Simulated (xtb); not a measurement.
**GFN1-xTB run of C2H6BFN (SMILES [NH]BCCF)**

What is the vertical ionisation energy of C2H6BFN at GFN1-xTB? 

Program for the calculation: xtb 6.7.1.

19 further runs of the same task are left out: 19 set aside as unsound or not needed.

## Step 1: The molecule

C2H6BFN has 11 atoms, charge 0, and is taken as a doublet. SMILES: `[NH]BCCF`. The shape is that of a GFN2-xTB optimisation. This is one conformer, not always the lowest.

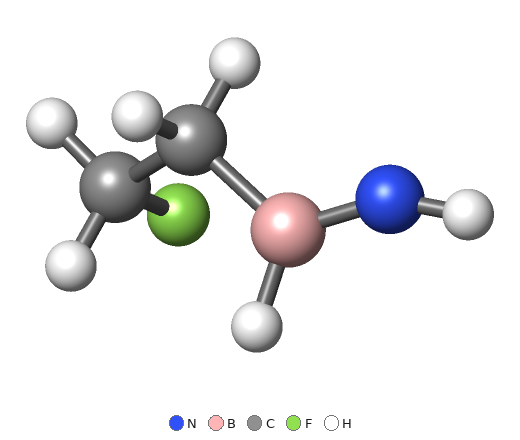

The structure, seen from a chosen angle (nitrogen blue, boron pink, carbon grey, fluorine green, hydrogen white).

## Step 2: Energy and gradient at GFN1-xTB

The input, input.xyz:

```xyz
11

N     -0.87508000     0.78331000     1.98089000
B     -0.07450000     0.69238000     0.95528000
C      0.09368000    -0.65469000     0.05251000
C      0.36668000    -0.38931000    -1.41446000
F     -0.67799000     0.29445000    -1.99478000
H     -1.30211000     1.26332000     2.73868000
H      0.62961000     1.58604000     0.62059000
H     -0.81250000    -1.24951000     0.14910000
H      0.92683000    -1.22821000     0.45714000
H      1.25930000     0.22716000    -1.56504000
H      0.46608000    -1.32494000    -1.97991000
```

Command:

```
$ xtb input.xyz -u 1 --grad --gfn 1 -P 1 | tee run.log
```

Log:

```text
* xtb version 6.7.1
[...]
          :  # basis functions                  32          :
[...]
          :  # electrons                        29          :
[...]
          :  Hamiltonian                  GFN1-xTB          :
[...]
          :  net charge                          0          :
          :  unpaired electrons                  1          :
[...]
   *** convergence criteria satisfied after 11 iterations ***
[...]
         ::                     SUMMARY                     ::
         :::::::::::::::::::::::::::::::::::::::::::::::::::::
         :: total energy             -17.151227284118 Eh    ::
         :: gradient norm              0.029621328920 Eh/a0 ::
         :: HOMO-LUMO gap              5.256569852954 eV    ::
         ::.................................................::
         :: SCC energy               -17.326259358033 Eh    ::
         :: -> electrostatic           0.035157029797 Eh    ::
         :: repulsion energy           0.177947325476 Eh    ::
         :: dispersion energy         -0.002915251562 Eh    ::
         :: halogen bond corr.         0.000000000000 Eh    ::
         :: add. restraining           0.000000000000 Eh    ::
         :: total charge              -0.000000000000 e     ::
         :::::::::::::::::::::::::::::::::::::::::::::::::::::
[...]
        15        1.0000           -0.3878887             -10.5550 (HOMO)
        16                         -0.1947134              -5.2984 (LUMO)
[...]
     #   Z sym  total        # sym  WBO       # sym  WBO       # sym  WBO
 ---------------------------------------------------------------------------
     1   7 N    2.942 --     2 B    1.754     6 H    0.911     7 H    0.140
                             3 C    0.101
     2   5 B    3.488 --     1 N    1.754     3 C    0.877     7 H    0.797
     3   6 C    3.971 --     4 C    1.011     8 H    0.971     9 H    0.962
                             2 B    0.877     1 N    0.101
     4   6 C    3.878 --     3 C    1.011    10 H    0.976    11 H    0.971
                             5 F    0.901
     5   9 F    0.987 --     4 C    0.901
     6   1 H    0.947 --     1 N    0.911
     7   1 H    0.968 --     2 B    0.797     1 N    0.140
     8   1 H    1.005 --     3 C    0.971
     9   1 H    1.006 --     3 C    0.962
    10   1 H    1.020 --     4 C    0.976
[...]
          | TOTAL ENERGY              -17.151227284118 Eh   |
          | GRADIENT NORM               0.029621328920 Eh/α |
          | HOMO-LUMO GAP               5.256569852954 eV   |
           -------------------------------------------------
[...]
```

Standard error:

```text
normal termination of xtb
```

Run time: 0.047 s. Hardware: 1 thread of Intel Xeon Platinum 8259CL at 2.50GHz (Skylake/Cascade Lake), shared host.

## Step 3: The singlet cation

The input, coord:

```
$coord angs
    -0.8750800     0.7833100     1.9808900  N
    -0.0745000     0.6923800     0.9552800  B
     0.0936800    -0.6546900     0.0525100  C
     0.3666800    -0.3893100    -1.4144600  C
    -0.6779900     0.2944500    -1.9947800  F
    -1.3021100     1.2633200     2.7386800  H
     0.6296100     1.5860400     0.6205900  H
    -0.8125000    -1.2495100     0.1491000  H
     0.9268300    -1.2282100     0.4571400  H
     1.2593000     0.2271600    -1.5650400  H
     0.4660800    -1.3249400    -1.9799100  H
$end
```

Command:

```
$ xtb coord -c 1 --json --grad --gfn 1 > xtb.out 2> xtb.err
```

Log:

```text
* xtb version 6.7.1
[...]
          :  # basis functions                  32          :
[...]
          :  # electrons                        28          :
[...]
          :  Hamiltonian                  GFN1-xTB          :
[...]
          :  net charge                          1          :
          :  unpaired electrons                  0          :
[...]
   *** convergence criteria satisfied after 13 iterations ***
[...]
         ::                     SUMMARY                     ::
         :::::::::::::::::::::::::::::::::::::::::::::::::::::
         :: total energy             -16.632661949246 Eh    ::
         :: gradient norm              0.064322261015 Eh/a0 ::
         :: HOMO-LUMO gap              0.823879640762 eV    ::
         ::.................................................::
         :: SCC energy               -16.807694023161 Eh    ::
         :: -> electrostatic           0.139521251106 Eh    ::
         :: repulsion energy           0.177947325476 Eh    ::
         :: dispersion energy         -0.002915251562 Eh    ::
         :: halogen bond corr.         0.000000000000 Eh    ::
         :: add. restraining           0.000000000000 Eh    ::
         :: total charge               1.000000000018 e     ::
         :::::::::::::::::::::::::::::::::::::::::::::::::::::
[...]
        14        2.0000           -0.6733987             -18.3241 (HOMO)
        15        0.0000           -0.6431217             -17.5002 (LUMO)
[...]
     #   Z sym  total        # sym  WBO       # sym  WBO       # sym  WBO
 ---------------------------------------------------------------------------
     1   7 N    3.321 --     2 B    1.908     6 H    0.857     3 C    0.209
                             7 H    0.183
     2   5 B    3.399 --     1 N    1.908     3 C    0.734     7 H    0.680
     3   6 C    3.956 --     4 C    1.031     9 H    0.944     8 H    0.940
                             2 B    0.734     1 N    0.209
     4   6 C    3.885 --     3 C    1.031    10 H    0.959     5 F    0.928
                            11 H    0.899
     5   9 F    1.067 --     4 C    0.928
     6   1 H    0.894 --     1 N    0.857
     7   1 H    0.965 --     2 B    0.680     1 N    0.183
     8   1 H    0.989 --     3 C    0.940
     9   1 H    0.992 --     3 C    0.944
    10   1 H    1.008 --     4 C    0.959
[...]
          | TOTAL ENERGY              -16.632661949246 Eh   |
          | GRADIENT NORM               0.064322261015 Eh/α |
          | HOMO-LUMO GAP               0.823879640762 eV   |
           -------------------------------------------------
[...]
```

Standard error:

```text
normal termination of xtb
```

Wall time 0.043 s (1 thread of Intel Xeon Platinum 8259CL at 2.50GHz (Skylake/Cascade Lake), shared host).

## Step 4: What came out

At GFN1-xTB:

| quantity | value |
| --- | --- |
| doublet C2H6BFN: total energy | -17.15123 Eh |
| doublet C2H6BFN: dipole moment | 2.30 D |
| doublet C2H6BFN: HOMO energy (partly filled) | -10.55 eV |
| doublet C2H6BFN: LUMO energy | -5.30 eV |
| doublet C2H6BFN: dispersion energy | -7.65 kJ/mol |
| doublet C2H6BFN: largest force on an atom | 1.170 eV/Å |
| singlet cation: total energy | -16.63266 Eh |
| singlet cation: HOMO energy | -18.32 eV |
| singlet cation: LUMO energy | -17.50 eV |
| singlet cation: HOMO–LUMO gap | 0.82 eV |
| singlet cation: dispersion energy | -7.65 kJ/mol |
| singlet cation: largest force on an atom | 2.142 eV/Å |
| vertical ionisation energy (to the singlet cation) | 14.111 eV |

**Reading.** The vertical ionisation energy comes to 14.11 eV (1361 kJ/mol). The largest force (doublet C2H6BFN) is 1.17 eV/Å: the shape isn't a stationary point for this species at this level. Only the singlet of the ionised species was computed; a triplet could lie lower. xTB total energies overstate such differences by several eV unless an empirical shift is taken off; none is applied here.
